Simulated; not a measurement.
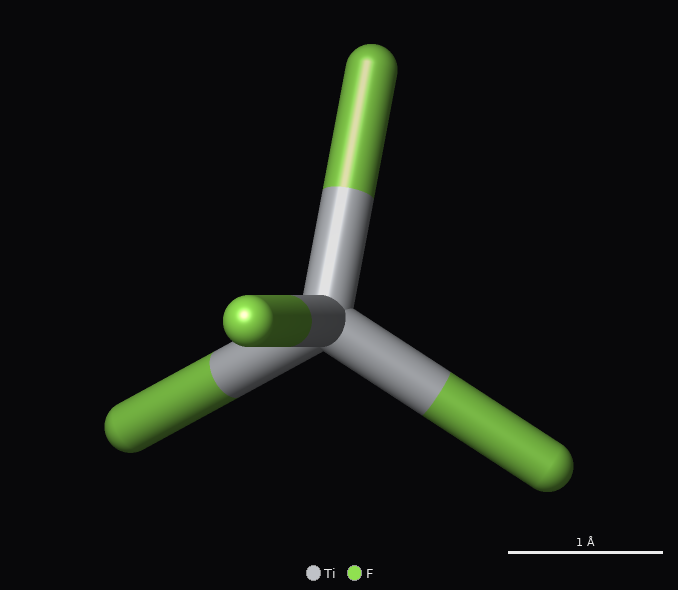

Every bond is drawn as one stick, whatever its order.

The species is neutral and a spin singlet.

Question: Give the formula.

Answer: TiF₄, 5 atoms: 1 titanium and 4 fluorine.

Question: What is the point group of this geometry?

Answer: Td.

Question: How many atoms are distinct by symmetry?

Answer: 2: 1 Ti, 4 F.

Question: How many bonds of each kind are drawn?

Answer: 4 F–Ti. Sticks follow a distance rule.

More results for the same structure follow; atom numbers are the same in all pictures, views and colours differ. The geometry was computed by an optimisation with PBE0-D4/def2-TZVP.

### Electronic properties

Method: RKS PBE0-D4/def2-TZVPP.

Question: Give the HOMO energy (Kohn–Sham orbital) at this level.

Answer: −12.52 eV.

Question: Estimate the HOMO–LUMO gap.

Answer: 9.42 eV.

### Thermal motion

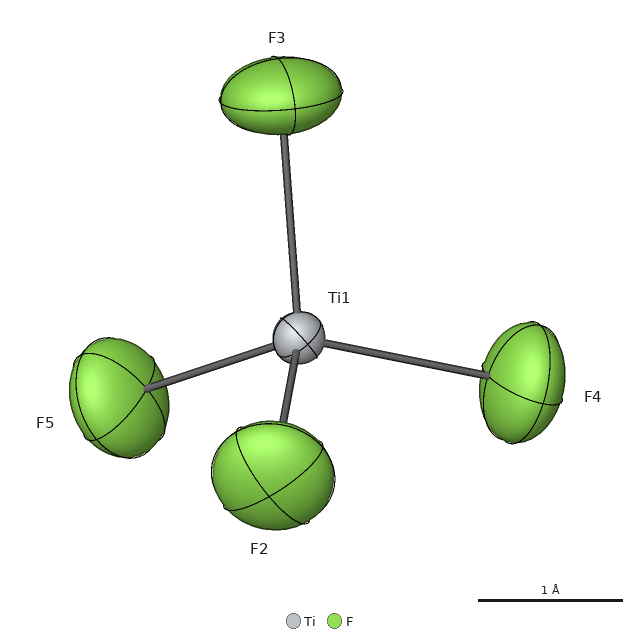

Displacement ellipsoids at the 50 % level, enlarged 3 times, from the internal vibrations of the free molecule (harmonic, no overall translation or rotation; no half-axis is drawn under 0.075 Å). Vibrations computed with RKS PBE0-D4/def2-TZVP. Temperature: 600 K.

Question: Which atom moves most?

Answer: F2, F3, F4, F5, with U_eq = 0.0068 Å².

List U_eq and the three principal root-mean-square amplitudes for each kind of atom.

```
          atom  U_eq (Å²)   rms amplitudes (Å)
           Ti1     0.0016  0.040, 0.040, 0.040
F2, F3, F4, F5     0.0068  0.057, 0.092, 0.092
```

### Vibrations

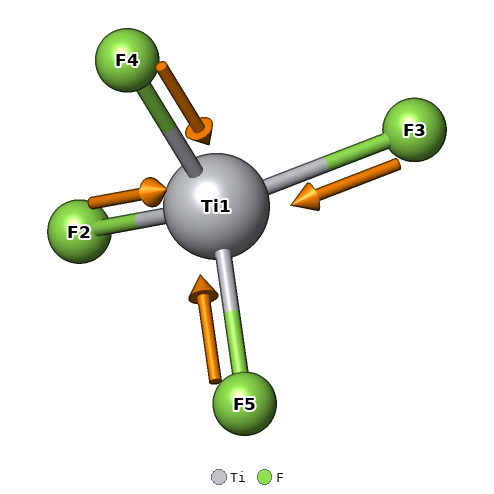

The arrows show one normal mode. Harmonic vibrations computed with RKS PBE0-D4/def2-TZVP at a stationary point of the same level.

Question: Describe the motion.

Answer: Mostly in-phase stretching of 4 Ti–F bonds.

Question: Estimate its harmonic wavenumber.

Answer: 729 cm⁻¹; it is mode 6 of 9 counted from the lowest.

Wall-clock times with 5 atoms in the input: PBE0-D4/def2-TZVPP, 1.6 s on 4 threads; PBE0-D4/def2-TZVP relaxation, 14 s on one NVIDIA H100 GPU, with 4 threads; PBE0-D4/def2-TZVP vibrational analysis, 48 s on one NVIDIA H100 GPU, with 4 threads. They ran on 4 threads of AMD EPYC 7R13, plus one NVIDIA H100 GPU for 2 of the runs. Launch command of the longest: `dft run in.yaml --threads 4 --pin off --events-out ev --progress --plain --max-ram 66560MiB --backend cuda --devices 0, --max-vram 37GiB`. Each time covers all that its run computed. The hosts and some GPUs were shared, so the times are rough. The program was a development build.
